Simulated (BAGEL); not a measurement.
**CH3BFO (SMILES CB([O])F) at UHF/6-31G(d) (density fitting with qzvpp-jkfit, spherical functions)**

Aim: the vertical ionisation energy of CH3BFO at UHF/6-31G* (density fitting with qzvpp-jkfit, spherical functions), from 2 runs. 

The results are computed with BAGEL 1.2.2.

2 further runs of the same task are left out: 2 set aside as unsound or not needed.

## 1. Starting point

CH3BFO: 7 atoms, total charge 0, spin state doublet. SMILES: `CB([O])F`. The shape is that of a PBE0-D4/def2-TZVP optimisation.

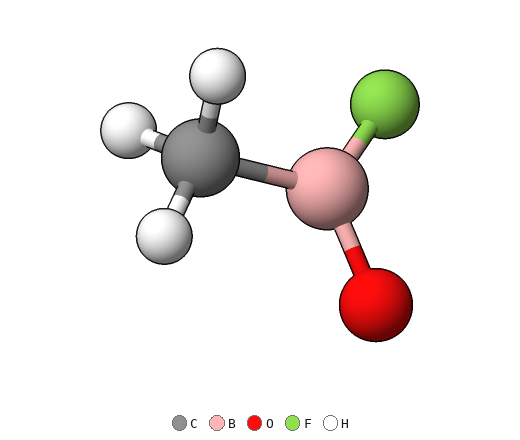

The structure, seen from a chosen angle (carbon grey, boron pink, oxygen red, fluorine green, hydrogen white).

## 2. A single-point energy at UHF/6-31G(d) (density fitting with qzvpp-jkfit, spherical functions)

Contents of input.json:

```json
{ "bagel" : [

{
  "title" : "molecule",
  "basis" : "6-31gs.json",
  "df_basis" : "qzvpp-jkfit",
  "angstrom" : true,
  "geometry" : [
    { "atom" : "C", "xyz" : [   -0.130900,    0.669700,   -0.104700 ] },
    { "atom" : "B", "xyz" : [    0.184800,   -0.852800,    0.123000 ] },
    { "atom" : "O", "xyz" : [    0.717500,   -1.194100,    1.301000 ] },
    { "atom" : "F", "xyz" : [   -0.059900,   -1.775200,   -0.803000 ] },
    { "atom" : "H", "xyz" : [    0.119000,    1.305500,    0.742900 ] },
    { "atom" : "H", "xyz" : [    0.428900,    1.008800,   -0.981400 ] },
    { "atom" : "H", "xyz" : [   -1.198100,    0.770100,   -0.323300 ] }
  ]
},
{ "title" : "uhf", "nopen" : 1 },
{ "title" : "print", "file" : "orbitals.molden", "orbitals" : true }

]}
```

The basis set 6-31G* is read from a file made from the Basis Set Exchange's data (not shown).

Run with:

```
$ BAGEL_NUM_THREADS=1 BAGEL input.json > input.out
```

Output:

```text
* using 1 threads per process

  ===============================================================
  ===============================================================

  *** Geometry ***

  { "atom" : "C", "xyz" : [     -0.247365,      1.265550,     -0.197854 ] },
  { "atom" : "B", "xyz" : [      0.349221,     -1.611558,      0.232436 ] },
  { "atom" : "O", "xyz" : [      1.355878,     -2.256522,      2.458534 ] },
  { "atom" : "F", "xyz" : [     -0.113195,     -3.354642,     -1.517450 ] },
  { "atom" : "H", "xyz" : [      0.224877,      2.467037,      1.403878 ] },
  { "atom" : "H", "xyz" : [      0.810504,      1.906356,     -1.854577 ] },
  { "atom" : "H", "xyz" : [     -2.264081,      1.455278,     -0.610948 ] },

  Number of auxiliary basis functions:      358

  Since a DF basis is specified, we compute 2- and 3-index integrals:
    o Being stored without compression. Storage requirement is 0.011 GB

  Number of basis functions:       62
  Number of electrons      :       31

    * METHOD: MOLECULE                             0.09

  *** Open-shell HF ***

  === Nuclear Repulsion ===
   103.9779109628

      * DIIS with orbital gradients will be used.

  === UHF iteration (6-31gs.json) ===
      0       -238.29986238          0.05818030           0.04
      1       -238.45427812          0.05099944           0.04
      2       -238.54909651          0.03508999           0.04
      3       -238.65015754          0.00643192           0.04
      4       -238.66610143          0.00375435           0.04
      5       -238.67290907          0.00206325           0.04
      6       -238.67532134          0.00137719           0.04
      7       -238.67677834          0.00100199           0.04
      8       -238.67777143          0.00066307           0.04
      9       -238.67831861          0.00030990           0.04
     10       -238.67841485          0.00011390           0.04
     11       -238.67842537          0.00005543           0.04
     12       -238.67842743          0.00002269           0.04
     13       -238.67842777          0.00000651           0.04
     14       -238.67842785          0.00000217           0.04
     15       -238.67842787          0.00000091           0.04
     16       -238.67842787          0.00000038           0.04
     17       -238.67842788          0.00000023           0.04
     18       -238.67842788          0.00000017           0.04
     19       -238.67842788          0.00000014           0.04
     20       -238.67842788          0.00000012           0.04
     21       -238.67842788          0.00000010           0.04
     22       -238.67842788          0.00000009           0.04
     23       -238.67842788          0.00000007           0.04
     24       -238.67842788          0.00000004           0.04
     25       -238.67842788          0.00000002           0.04
     26       -238.67842788          0.00000001           0.04
     27       -238.67842788          0.00000001           0.04
    * SCF iteration converged.

    * S^2 (UHF) is 0.7574

    * Permanent dipole moment:
           (    0.127990,    -0.516012,     0.129060) a.u.

    * METHOD: UHF                                  1.20

    * METHOD: PRINT                                0.01

  ===============================================================
```

Wall time 1.5 s (1 thread of Arm Neoverse V2, shared host); peak memory 0.082 GiB.

## 3. The singlet cation, same level

Contents of input.json:

```json
{ "bagel": [

{
  "title": "molecule",
  "basis": "6-31gs.json",
  "df_basis": "qzvpp-jkfit",
  "angstrom": true,
  "geometry": [
    { "atom": "C", "xyz": [   -0.130900,    0.669700,   -0.104700 ] },
    { "atom": "B", "xyz": [    0.184800,   -0.852800,    0.123000 ] },
    { "atom": "O", "xyz": [    0.717500,   -1.194100,    1.301000 ] },
    { "atom": "F", "xyz": [   -0.059900,   -1.775200,   -0.803000 ] },
    { "atom": "H", "xyz": [    0.119000,    1.305500,    0.742900 ] },
    { "atom": "H", "xyz": [    0.428900,    1.008800,   -0.981400 ] },
    { "atom": "H", "xyz": [   -1.198100,    0.770100,   -0.323300 ] }
  ]
},
{
  "title": "hf",
  "charge": 1
},
{
  "title": "print",
  "file": "orbitals.molden",
  "orbitals": true
}

]}
```

The basis set 6-31G* is read from a file made from the Basis Set Exchange's data (not shown).

Run with:

```
$ BAGEL_NUM_THREADS=1 BAGEL input.json > input.out
```

Output:

```text
* using 1 threads per process

  ===============================================================
  ===============================================================

  *** Geometry ***

  { "atom" : "C", "xyz" : [     -0.247365,      1.265550,     -0.197854 ] },
  { "atom" : "B", "xyz" : [      0.349221,     -1.611558,      0.232436 ] },
  { "atom" : "O", "xyz" : [      1.355878,     -2.256522,      2.458534 ] },
  { "atom" : "F", "xyz" : [     -0.113195,     -3.354642,     -1.517450 ] },
  { "atom" : "H", "xyz" : [      0.224877,      2.467037,      1.403878 ] },
  { "atom" : "H", "xyz" : [      0.810504,      1.906356,     -1.854577 ] },
  { "atom" : "H", "xyz" : [     -2.264081,      1.455278,     -0.610948 ] },

  Number of auxiliary basis functions:      358

  Since a DF basis is specified, we compute 2- and 3-index integrals:
    o Being stored without compression. Storage requirement is 0.011 GB

  Number of basis functions:       62
  Number of electrons      :       31

    * METHOD: MOLECULE                             0.09

  *** RHF ***

  === Nuclear Repulsion ===
   103.9779109628

      * DIIS with orbital gradients will be used.

  === RHF iteration (6-31gs.json) ===
      0       -237.82101870          0.03353830           0.02
      1       -237.84485360          0.03730743           0.02
      2       -238.14493547          0.00486866           0.02
      3       -238.15831235          0.00399483           0.02
      4       -238.16560626          0.00184899           0.02
      5       -238.17060818          0.00103432           0.02
      6       -238.17233060          0.00060411           0.02
      7       -238.17312048          0.00034098           0.02
      8       -238.17341213          0.00012363           0.02
      9       -238.17343848          0.00004905           0.02
     10       -238.17343964          0.00002309           0.02
     11       -238.17344006          0.00000969           0.02
     12       -238.17344014          0.00000492           0.02
     13       -238.17344016          0.00000240           0.02
     14       -238.17344017          0.00000135           0.02
     15       -238.17344017          0.00000098           0.02
     16       -238.17344017          0.00000047           0.02
     17       -238.17344017          0.00000026           0.02
     18       -238.17344017          0.00000013           0.02
     19       -238.17344017          0.00000008           0.02
     20       -238.17344017          0.00000006           0.02
     21       -238.17344017          0.00000004           0.02
     22       -238.17344017          0.00000004           0.02
     23       -238.17344017          0.00000003           0.02
     24       -238.17344017          0.00000003           0.02
     25       -238.17344017          0.00000002           0.02
     26       -238.17344017          0.00000001           0.02
    * SCF iteration converged.

    * Permanent dipole moment:
           (   -0.096198,    -0.979033,    -0.583041) a.u.

    * METHOD: HF                                   0.60

    * METHOD: PRINT                                0.01

  ===============================================================
```

Run time: 0.87 s. Hardware: 1 thread of Arm Neoverse V2, shared host; peak memory 0.082 GiB.

## 4. Outcome

Level: UHF/6-31G* (density fitting with qzvpp-jkfit, spherical functions).

| quantity | value |
| --- | --- |
| doublet CH3BFO: total energy | -238.67843 Eh |
| doublet CH3BFO: dipole moment | 1.39 D |
| doublet CH3BFO: ⟨S²⟩ | 0.757 |
| singlet cation: total energy | -238.17344 Eh |
| singlet cation: HOMO energy | -21.69 eV |
| singlet cation: LUMO energy | -10.90 eV |
| singlet cation: HOMO–LUMO gap | 10.79 eV |
| vertical ionisation energy (to the singlet cation) | 13.741 eV |

In words: The vertical ionisation energy comes to 13.74 eV (317 kcal/mol). Only the singlet of the ionised species was computed; a triplet could lie lower.
